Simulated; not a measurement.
**Li on Os(0001), two layers, both faces: core shifts and d bands**

Wanted: the photoemission signature of Li on Os(0001), two layers, both faces. Spin–orbit coupling is left out of the bands throughout.

Calculated with an electronic-structure code; DFT, LDA, plane-wave PAW, default files, scalar-relativistic.

### Step 1. The starting structure

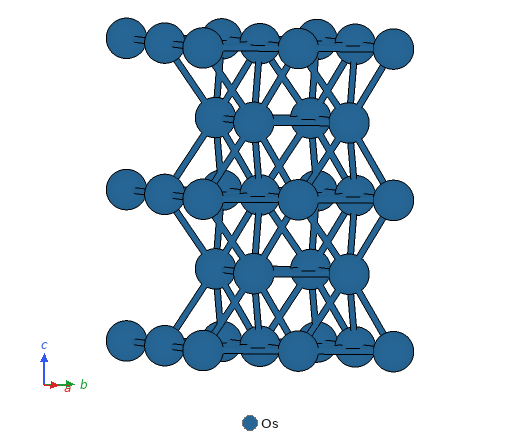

The starting structure, seen from the side, with the c axis up (osmium blue). 2×2×1 cells are drawn. Some periodic images of atoms are drawn too.

The cell holds 5 atoms: 5 Os. Its edges and angles: a = 2.750 Å, b = 2.750 Å, c = 22.700 Å, α = 90.0°, β = 90.0°, γ = 60.0°. It derives from Os. Vacuum lies along c.

### Step 2. The clean face

The clean face is the reference for what the added atoms change.

File input.yaml:

```yaml
crystal:
  lattice:
    - [2.75, 0.0, 0.0]
    - [1.375, 2.3815698604, 0.0]
    - [0.0, 0.0, 22.7]
  atoms:
    - { symbol: Os, position: [0.0, 0.0, 0.691629956] }
    - { symbol: Os, position: [0.666666667, 0.666666667, 0.595814978] }
    - { symbol: Os, position: [0.0, 0.0, 0.5] }
    - { symbol: Os, position: [0.666666667, 0.666666667, 0.404185022] }
    - { symbol: Os, position: [0.0, 0.0, 0.308370044] }
kpoints:
  mp_grid: { grid: [18, 18, 1] }
scf:
  occupations: { method: fermi_dirac, width: 0.05 }
  n_extra_bands: 12
hamiltonian:
  xc: lda
  pseudopotentials: { kind: paw }
output:
  forces: true
  write_potential: true
  volumetric_format: []
  efg: { contact_densities: true }
  dos:
    projected: true
    de: 0.05
    e_range: [-30, 12]
    method: { smearing: { sigma: 0.1, scheme: gaussian } }
relax:
  f_tol: 0.03
  max_steps: 50
  constraints: [{ sites: [2] }]
```

The run is started by

```console
$ dft run input.yaml --threads 4 --pin off --max-ram 12288MiB --backend cpu --events-out ev --progress --plain --runs-dir out
```

Numbers of over 12 decimals in the logs are rounded to 6 here.

The program printed:

```text
scf.n_extra_bands = 12 over 40 filled bands (N_el = 80.0): the run solves 52 bands
Os: output.efg is read without spin–orbit coupling, which moves field gradients at and beside such atoms by some per cent and up to a factor of two; PAW files take it under magnetization.noncollinear and magnetization.spin_orbit
Engine: dft, x86_64-unknown-linux-gnu
Pseudopotentials: kind: paw
Pseudopotential: Os, paw, valence charge 16, recommended cutoff 420 eV (normal), Os.paw
Functional definition: SPW92
  exchange = slater_x
  correlation = pw_c
Crystal: 5 atoms, lattice volume = 148.669 Å³
Basis set: ecut = 420 eV, 2913 PW (Γ)
Bands: 52, of which v1, the nominal top of the filled ones, is band 40 counted from 1 (39 counted from 0)
Symmetry: 12 space group operations
Space group: P-6m2 (ITA 187), of the structure as read, at distance tolerance 5.3e-5 Å
k-points: 37 of 324 (time reversal used)
Non-local potential: Os, projectors of the file, l = 0: 3, l = 1: 2, l = 2: 2, l = 3: 1
PAW form: soft (Blöchl's): semilocal exchange-correlation on the pseudo side does not see the compensation charge
PAW frozen core: Os, regenerated for the run's functional, and the local potential with it (the file was generated under x = pbe(κ = 0.804, μ = 0.219515), c = pbe(β = 0.066725))
PAW one-centre angular grid: Os, 590 points (default); XC on 64 Gauss nodes
Initial density: superposition of atomic densities (neutral atoms: chi_scale 0, normalization atom), corrected by the library's trained network
Initial wavefunctions: pseudopotential atomic-orbital guess
Functional: x = slater, c = lda
SCF iter   1: F=—  HF=-55589.228529 eV  |F-HF|=—  |Δ(HF+E_count)|=         —  Δρ=7.97e-3  dr2=5.02e-1  ethr=1.77e-3  ⟨swp⟩=8.6  Hψ=9252  notcnv=0  defer=27
preconditioner: auto → LDOS  [metal: Δε(μ)=0.009 eV  Ē_g=6.846 eV  σ=0.050 eV  W_gap=0.05  n_scr=16 (ndim 8)  ℏωp=19.3 eV  f_vac=0.457  D(μ)=4.60/eV (n_scr^D=16)  β→1.0]
SCF iter   2: F=—  HF=-55589.223008 eV  |F-HF|=—  |Δ(HF+E_count)|=   5.52e-3  Δρ=3.50e-3  dr2=4.50e-2  ethr=6.27e-4  ⟨swp⟩=2.2  Hψ=2874  notcnv=0  defer=101
SCF iter   3: F=—  HF=-55589.215547 eV  |F-HF|=—  |Δ(HF+E_count)|=   7.46e-3  Δρ=1.70e-3  dr2=1.77e-2  ethr=5.62e-5  ⟨swp⟩=3.0  Hψ=3840  notcnv=0  defer=101
SCF iter   4: F=—  HF=-55589.212253 eV  |F-HF|=—  |Δ(HF+E_count)|=   3.29e-3  Δρ=4.16e-4  dr2=1.17e-3  ethr=2.21e-5  ⟨swp⟩=2.0  Hψ=2556  notcnv=0  defer=101
SCF iter   5: F=—  HF=-55589.212111 eV  |F-HF|=—  |Δ(HF+E_count)|=   1.42e-4  Δρ=6.60e-5  dr2=2.82e-5  ethr=1.46e-6  ⟨swp⟩=2.1  Hψ=2763  notcnv=0  defer=101
SCF iter   6: F=-55589.212105 eV  HF=-55589.212111 eV  |F-HF|=6.09e-6  |Δ(HF+E_count)|=   1.84e-7  Δρ=3.00e-5  dr2=6.79e-6  ethr=2.81e-8  ⟨swp⟩=18.9  Hψ=17829  notcnv=0
SCF 1 converged in 6 iterations: F = -55589.212105 eV  dr2 = 6.79e-6
  greatest PAW one-centre occupation: 1.000 electrons in one spin orbital (limit 2), on the Os atom at site 3 (counted from 0), in its partial waves of l = 0
relax step   1: F+E_penalty+E_count = -55589.21210512 eV  Δ(F+E_penalty+E_count) = +0.000e0 eV  max|allowed force component| = 1.588e0 eV/Å  Δτ_max = 0.0000 Å  (6 SCF iters, dr2 threshold 2.25e-5 eV, accepted)
Initial density: handed on by an earlier stage of this run
Initial wavefunctions: those handed on with the density
iter 1 solved again at ethr=1.56e-3 eV; its pass at ethr=3.10e-3 eV (dr2=1.25e0 eV) is discarded
SCF iter   1: F=—  HF=-55589.486717 eV  |F-HF|=—  |Δ(HF+E_count)|=         —  Δρ=1.41e-2  dr2=1.31e0  ethr=1.56e-3  ⟨swp⟩=1.7  Hψ=7823  notcnv=0  defer=75
preconditioner: auto → LDOS  [metal: Δε(μ)=0.017 eV  Ē_g=7.210 eV  σ=0.050 eV  W_gap=0.09  n_scr=16 (ndim 8)  ℏωp=19.3 eV  f_vac=0.478  D(μ)=4.64/eV (n_scr^D=16)  β→1.0]
SCF iter   2: F=—  HF=-55589.476233 eV  |F-HF|=—  |Δ(HF+E_count)|=   1.05e-2  Δρ=9.16e-3  dr2=3.90e-1  ethr=1.56e-3  ⟨swp⟩=2.7  Hψ=3100  notcnv=0  defer=75
SCF iter   3: F=—  HF=-55589.389314 eV  |F-HF|=—  |Δ(HF+E_count)|=   8.69e-2  Δρ=1.92e-3  dr2=2.68e-2  ethr=4.88e-4  ⟨swp⟩=2.9  Hψ=3810  notcnv=0  defer=99
SCF iter   4: F=—  HF=-55589.386151 eV  |F-HF|=—  |Δ(HF+E_count)|=   3.16e-3  Δρ=4.89e-4  dr2=8.88e-4  ethr=3.34e-5  ⟨swp⟩=2.8  Hψ=2993  notcnv=0  defer=95
SCF iter   5: F=—  HF=-55589.386144 eV  |F-HF|=—  |Δ(HF+E_count)|=   7.20e-6  Δρ=1.58e-4  dr2=9.67e-5  ethr=1.25e-7  ⟨swp⟩=18.8  Hψ=21070  notcnv=0
SCF iter   6: F=-55589.386152 eV  HF=-55589.386152 eV  |F-HF|=3.63e-8  |Δ(HF+E_count)|=   8.03e-6  Δρ=3.82e-5  dr2=2.32e-6  ethr=1.21e-7  ⟨swp⟩=15.5  Hψ=17472  notcnv=0
SCF 2 converged in 6 iterations: F = -55589.386152 eV  dr2 = 2.32e-6
relax step   2: F+E_penalty+E_count = -55589.38615197 eV  Δ(F+E_penalty+E_count) = -1.740e-1 eV  max|allowed force component| = 1.266e0 eV/Å  Δτ_max = 0.1948 Å  (6 SCF iters, dr2 threshold 1.00e-4 eV, accepted)
SCF iter   1: F=—  HF=-55589.462675 eV  |F-HF|=—  |Δ(HF+E_count)|=         —  Δρ=2.88e-3  dr2=2.99e-2  ethr=9.21e-4  ⟨swp⟩=4.2  Hψ=3803  notcnv=0  defer=106
preconditioner: auto → LDOS  [metal: Δε(μ)=0.038 eV  Ē_g=7.085 eV  σ=0.050 eV  W_gap=0.18  n_scr=16 (ndim 8)  ℏωp=19.3 eV  f_vac=0.469  D(μ)=5.02/eV (n_scr^D=16)  β→1.0]
SCF iter   2: F=—  HF=-55589.463368 eV  |F-HF|=—  |Δ(HF+E_count)|=   6.93e-4  Δρ=2.58e-3  dr2=3.28e-2  ethr=3.74e-5  ⟨swp⟩=3.0  Hψ=4108  notcnv=0  defer=122
SCF iter   3: F=—  HF=-55589.455765 eV  |F-HF|=—  |Δ(HF+E_count)|=   7.60e-3  Δρ=5.33e-4  dr2=1.15e-3  ethr=3.74e-5  ⟨swp⟩=2.1  Hψ=3010  notcnv=0  defer=122
SCF iter   4: F=—  HF=-55589.455510 eV  |F-HF|=—  |Δ(HF+E_count)|=   2.55e-4  Δρ=9.56e-5  dr2=2.41e-5  ethr=1.43e-6  ⟨swp⟩=2.8  Hψ=3132  notcnv=0  defer=122
SCF iter   5: F=-55589.455508 eV  HF=-55589.455509 eV  |F-HF|=8.74e-7  |Δ(HF+E_count)|=   7.11e-7  Δρ=3.07e-5  dr2=2.05e-6  ethr=3.01e-8  ⟨swp⟩=19.6  Hψ=18680  notcnv=0
SCF 3 converged in 5 iterations: F = -55589.455508 eV  dr2 = 2.05e-6
relax step   3: F+E_penalty+E_count = -55589.45550821 eV  Δ(F+E_penalty+E_count) = -6.936e-2 eV  max|allowed force component| = 1.251e-1 eV/Å  Δτ_max = 0.0353 Å  (5 SCF iters, dr2 threshold 1.00e-4 eV, accepted)
[...]
relax step   4: F+E_penalty+E_count = -55589.45533163 eV  Δ(F+E_penalty+E_count) = +1.766e-4 eV  max|allowed force component| = 9.942e-2 eV/Å  Δτ_max = 0.0208 Å  (6 SCF iters, dr2 threshold 9.77e-7 eV, rejected (line search))
[...]
relax step   5: F+E_penalty+E_count = -55589.45550925 eV  Δ(F+E_penalty+E_count) = -1.041e-6 eV  max|allowed force component| = 1.253e-1 eV/Å  Δτ_max = 0.0000 Å  (6 SCF iters, accepted)
[...]
relax step   6: F+E_penalty+E_count = -55589.45535163 eV  Δ(F+E_penalty+E_count) = +1.576e-4 eV  max|allowed force component| = 9.928e-2 eV/Å  Δτ_max = 0.0207 Å  (6 SCF iters, dr2 threshold 9.81e-7 eV, rejected (line search))
SCF iter   1: F=—  HF=-55589.457540 eV  |F-HF|=—  |Δ(HF+E_count)|=         —  Δρ=1.22e-3  dr2=1.07e-2  ethr=1.33e-4  ⟨swp⟩=3.0  Hψ=3531  notcnv=0  defer=110
preconditioner: auto → LDOS  [metal: Δε(μ)=0.029 eV  Ē_g=7.078 eV  σ=0.050 eV  W_gap=0.14  n_scr=16 (ndim 8)  ℏωp=19.3 eV  f_vac=0.469  D(μ)=4.93/eV (n_scr^D=16)  β→1.0]
SCF iter   2: F=—  HF=-55589.456974 eV  |F-HF|=—  |Δ(HF+E_count)|=   5.66e-4  Δρ=3.50e-4  dr2=2.19e-4  ethr=1.34e-5  ⟨swp⟩=2.0  Hψ=2713  notcnv=0  defer=110
SCF iter   3: F=—  HF=-55589.456936 eV  |F-HF|=—  |Δ(HF+E_count)|=   3.80e-5  Δρ=2.58e-4  dr2=1.72e-4  ethr=2.74e-7  ⟨swp⟩=2.9  Hψ=3838  notcnv=0  defer=110
SCF iter   4: F=—  HF=-55589.456887 eV  |F-HF|=—  |Δ(HF+E_count)|=   4.84e-5  Δρ=3.94e-5  dr2=5.29e-6  ethr=2.15e-7  ⟨swp⟩=2.5  Hψ=3102  notcnv=0  defer=110
SCF iter   5: F=—  HF=-55589.456901 eV  |F-HF|=—  |Δ(HF+E_count)|=   1.35e-5  Δρ=1.10e-5  dr2=2.68e-7  ethr=6.61e-9  ⟨swp⟩=2.9  Hψ=3333  notcnv=0  defer=110
SCF iter   6: F=-55589.456901 eV  HF=-55589.456901 eV  |F-HF|=1.09e-8  |Δ(HF+E_count)|=   9.59e-8  Δρ=3.08e-6  dr2=1.16e-8  ethr=1.25e-10  ⟨swp⟩=16.1  Hψ=15755  notcnv=0
SCF 7 converged in 6 iterations: F = -55589.456901 eV  dr2 = 1.16e-8
relax step   7: F+E_penalty+E_count = -55589.45690110 eV  Δ(F+E_penalty+E_count) = -1.392e-3 eV  max|allowed force component| = 1.081e-3 eV/Å  Δτ_max = 0.0100 Å  (6 SCF iters, accepted)
NSCF: frozen V_eff on 37 k-points
the band table was solved once a step of the walk had ended and its energy, with any forces and stress, was formed, with the checks that follow a solve (9448 applications of the Hamiltonian). They found nothing against the state; the energy, forces and stress were not computed again (output.eigenvalues in the input reference)
WARN: The output density's exchange-correlation potential varies sharply where the density is thin. Do not read a vacuum level from v_tot or v_xc, or from such a field of the output density. On a cell that repeats whose density bears no net charge and no dipole along the vacuum's axis use v_es (v_loc + v_h of the components); under efield.dipole_correction with no amplitude use v_es + v_field, which holds any externa [...]
SCF converged after 6 iterations
Free energy (F): -55589.456901 eV
Harris-Foulkes:  -55589.456901 eV  (|F-HF|=1.09e-8)
Internal energy: -55589.416309 eV  (E = F + TS)
E sigma→0 (E₀):  -55589.436605 eV
Entropy (-TS):   -0.040592 eV (-8.118 meV/atom)
Fermi energy:    9.218708 eV
--- Per-component energies (eV) ---
  E_band       = -1662.131231
  E_kinetic    = 2809.105337
  E_local      = -101912.862971  (includes V_loc(G=0)·N_el)
  E_nonlocal   = 25.596035
  E_hartree    = 49954.970919
  E_xc         = -1322.723856
  E_vxc        = -1415.975889  (∫ρ·V_xc dr)
  E_paw        = -43737.669172  (= ΣΔE_a)
  E_vpaw       = -1077.934323  (= ΣTr[D̂ρ^β])
  E_aug_tail   = -0.000414  (compensation charges beyond the density's cutoff)
  E_ewald      = 38592.354143
  E_core_change = 1.813670  (= ΣΔE_core)
  E_smearing   = -0.040592  (= −TS)
  E_closure    = 0.000000  (closes the sum)
  Σ components = -55589.456901   (vs F -55589.456901, Δ=0.00e0)
--- Forces (eV/Å), atoms counted from 1 ---
  atom   1  Os    -0.00000000    -0.00000000     0.00108120
  atom   2  Os    -0.00000000     0.00000000     0.00046926
  atom   3  Os     0.00000000    -0.00000000     0.00000000
  atom   4  Os    -0.00000000     0.00000000    -0.00046926
  atom   5  Os     0.00000000    -0.00000000    -0.00108120
  max |Σ_I F_I| component: 8.33e-17 eV/Å
--- PAW observables at the nuclei: V_zz in 10²¹ V/m², potentials from the cell's mean, atoms counted from 1 ---
  atom   1  Os V_zz =   +35.359597   η = 0.0000   by run symmetry: allowed
            electrostatic potential = -15450.274208 V   contact ρ = 10272522.364872 e/Å³
  atom   2  Os V_zz =   -12.984987   η = 0.0000   by run symmetry: allowed
            electrostatic potential = -15449.948013 V   contact ρ = 10272504.307258 e/Å³
  atom   3  Os V_zz =    -8.154925   η = 0.0000   by run symmetry: allowed
            electrostatic potential = -15450.154670 V   contact ρ = 10272492.534661 e/Å³
  atom   4  Os V_zz =   -12.984987   η = 0.0000   by run symmetry: allowed
            electrostatic potential = -15449.948013 V   contact ρ = 10272504.307258 e/Å³
  atom   5  Os V_zz =   +35.359597   η = 0.0000   by run symmetry: allowed
            electrostatic potential = -15450.274208 V   contact ρ = 10272522.364872 e/Å³
--- Band table (eV; the first three rows and the last of 37) ---
  k-point 0: bands = [... 36 lower, 6.9059, 6.9059, 6.9757, 8.0191, 8.0191, 8.9081, 9.0148, 9.0148, ... 8 higher]
  k-point 1: bands = [... 36 lower, 6.9243, 7.0009, 7.1138, 7.9496, 7.9857, 8.6291, 8.9830, 9.1007, ... 8 higher]
  k-point 2: bands = [... 36 lower, 7.1006, 7.1915, 7.2790, 7.6825, 7.9599, 8.2074, 8.6927, 8.9235, ... 8 higher]
  k-point 36: bands = [... 36 lower, 7.7701, 7.9704, 9.2763, 10.1637, 10.2041, 10.6490, 10.7183, 10.7887, ... 8 higher]
--- Relaxed structure (7 steps of the walk, 5 accepted, 0 SCFs on fresh bases) ---
  F+E_penalty+E_count = -55589.45690110 eV   max|allowed force component| = 1.081e-3 eV/Å
  atoms:
    - { symbol: Os, position: [0, 0, 0.684758] }
    - { symbol: Os, position: [0.666667, 0.666667, 0.594752] }
    - { symbol: Os, position: [0.0, 0.0, 0.500000] }
    - { symbol: Os, position: [0.666667, 0.666667, 0.405248] }
    - { symbol: Os, position: [0, 0, 0.315242] }
```

Run time: 29 s. Hardware: 4 threads of Intel Xeon Platinum 8488C (Sapphire Rapids), shared host; peak memory 0.79 GiB.

Step by step:

```
step  energy less that of the first step (eV)  largest force component (eV/Å)
   1                                   0.0000                          1.5876
   2                                  -0.1740                          1.2663
   3                                  -0.2434                          0.1251
   4                                  -0.2432                          0.0994
   5                                  -0.2434                          0.1253
   6                                  -0.2432                          0.0993
   7                                  -0.2448                          0.0011
```

Relaxation steps 4, 6 were tried and not accepted.

The run keeps the 12 symmetry operations that it works with, so distortions that break them were not tested.

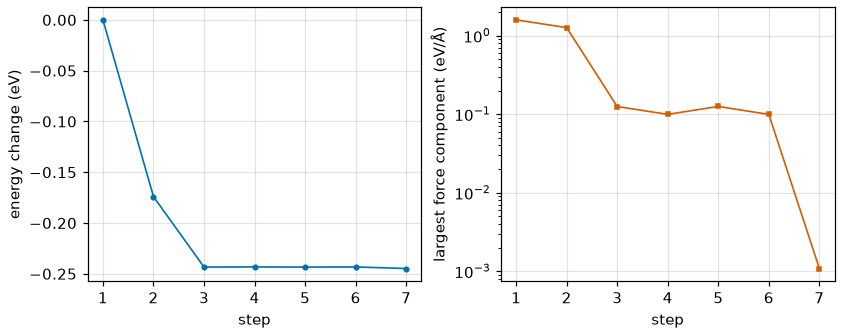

Energy and largest force along the relaxation.

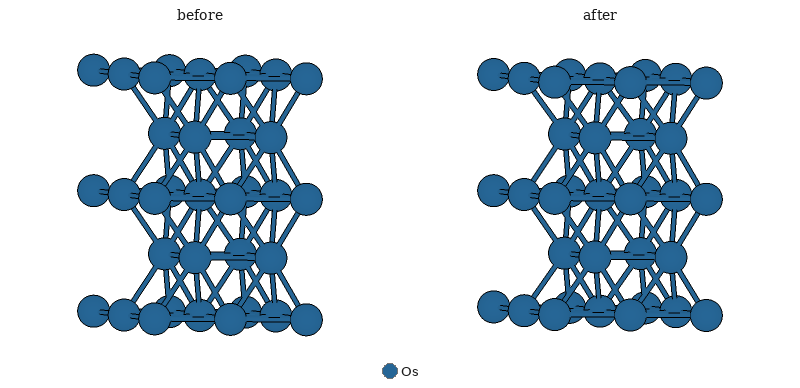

Before and after, at one scale.

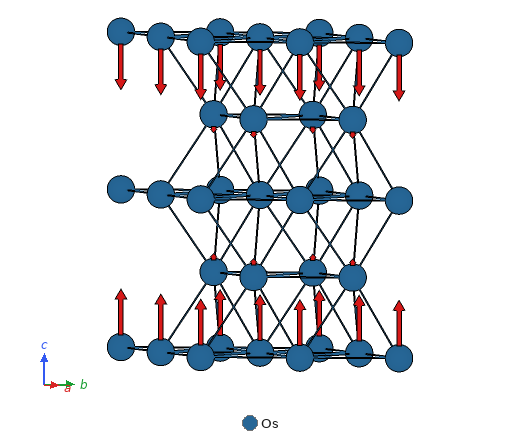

Displacements in the relaxation, exaggerated; the longest in the cell stands for 0.16 Å. 2×2×1 cells are drawn. Some periodic images of atoms are drawn too.

The atoms that moved most (Å):

```csv
atom,dx,dy,dz,length
Os1,0.000,0.000,-0.156,0.156
Os5,0.000,0.000,0.156,0.156
Os2,0.000,0.000,-0.024,0.024
Os4,0.000,0.000,0.024,0.024
```

The relaxed structure:

```cif
data_structure
_symmetry_space_group_name_H-M 'P 1'
_symmetry_Int_Tables_number 1
_cell_length_a 2.7500
_cell_length_b 2.7500
_cell_length_c 22.7000
_cell_angle_alpha 90.000
_cell_angle_beta 90.000
_cell_angle_gamma 60.000
_cell_volume 148.67
loop_
_atom_site_label
_atom_site_type_symbol
_atom_site_fract_x
_atom_site_fract_y
_atom_site_fract_z
_atom_site_occupancy
Os1 Os 0.00000 0.00000 0.68476 1
Os2 Os 0.66667 0.66667 0.59475 1
Os3 Os 0.00000 0.00000 0.50000 1
Os4 Os 0.66667 0.66667 0.40525 1
Os5 Os 0.00000 0.00000 0.31524 1
```

Numbers from this step:

```yaml
free_energy: -55589.4569 eV
energy_at_zero_smearing: -55589.4366 eV
smearing_term_ts: 0.04059 eV
fermi_energy: 9.219 eV
symmetry_operations: 12
zero_of_energy: Fermi level
share_of_occupied_states_in_no_projected_shell: 0.0217 of the occupied states in the window
dos_at_the_fermi_level: 4.989 states/eV/cell
work_function_upper_face: 5.554 eV
work_function_lower_face: 5.554 eV
```

The planar mean, electrostatic potential oscillates, so the rows of the table below give means over windows of 1.99 Å about each position, cut where the curve ends. Its maxima inside the range that stand out by 2 % of the span (Å: eV): 8.2: -4.28, 10.2: -3.08, 12.5: -3.08, 14.5: -4.28. Its minima: 7.1: -21.3, 9.2: -22.0, 11.3: -21.8, 13.5: -22.0, 15.6: -21.3.

From the Fermi level. Table of planar mean, electrostatic potential by z; means over each step:

```
z (Å)  planar mean, electrostatic potential (eV)
 0.99                                       5.55
 2.98                                       5.55
 4.97                                       4.82
 6.96                                      -12.6
 8.95                                      -13.8
10.94                                      -13.1
12.93                                      -12.9
14.92                                      -13.3
16.91                                    0.00724
18.90                                       5.52
20.89                                       5.55
```

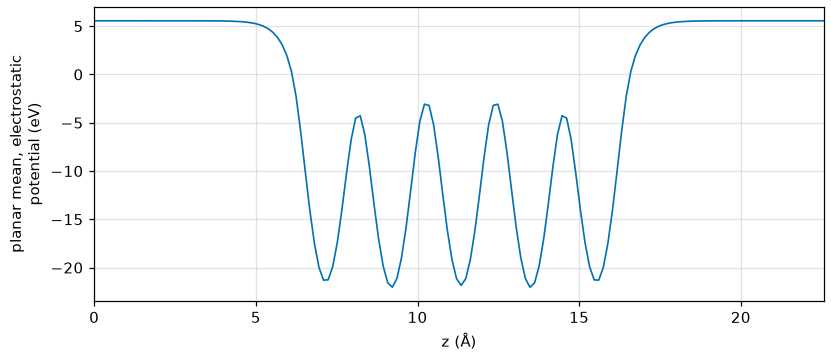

Planar mean, electrostatic potential against z.

The spectra weight each projected shell by its atomic cross section (Dirac–Hartree–Slater) and angular factor, for unpolarised light with the analyser at 54.7° from the beam. Broadening, on top of any smearing of the DOS itself: a Gaussian of 0.2 eV and a Lorentzian of 0.05 eV plus 0.08 times the binding energy (full widths), Fermi edge at 300 K. Each atom is damped by exp[−depth/(λ cos θ)], θ = 45° from the normal, λ from the universal curve. Curves are cut 10 eV under the photon energy, above any shell that the free atom's threshold puts out of reach, or at the lower edge of the window: 11.2 eV at 21.2 eV, 12.4 eV at 60 eV, 12.4 eV at 150 eV, 12.4 eV at 1486.7 eV and 12.4 eV at 8047.8 eV. Dipole terms alone, which is rough above 3 keV; no background, satellites or final-state effects.

How the area divides among the shells (%):

```csv
shell,21.2 eV,60 eV,150 eV,1486.7 eV,8047.8 eV
Os 6s,0.2,0.2,5.0,1.9,6.6
Os 5d,99.7,99.7,94.7,97.9,93.0
```

At the Fermi level the DOS is 4.99 states/eV a cell, and on the broadened curves Os 5d holds 90 % of the total there.

(Part 1 of 4 ends here.)

[Logs are printed without paths, hosts, clocks, repeated set-up lines and the standing remarks that a program may print on its own settings, such as how far it seeks lower states.]

[Hosts, paths, dates, database ids (printed as entryN), source tags and the programs' standing remarks are cut or masked in the printed files.]

[Maps of the electrostatic potential energy from the program leave out the sawtooth potential of an applied field or a dipole correction, so their vacuum need not be flat; work functions include it.]
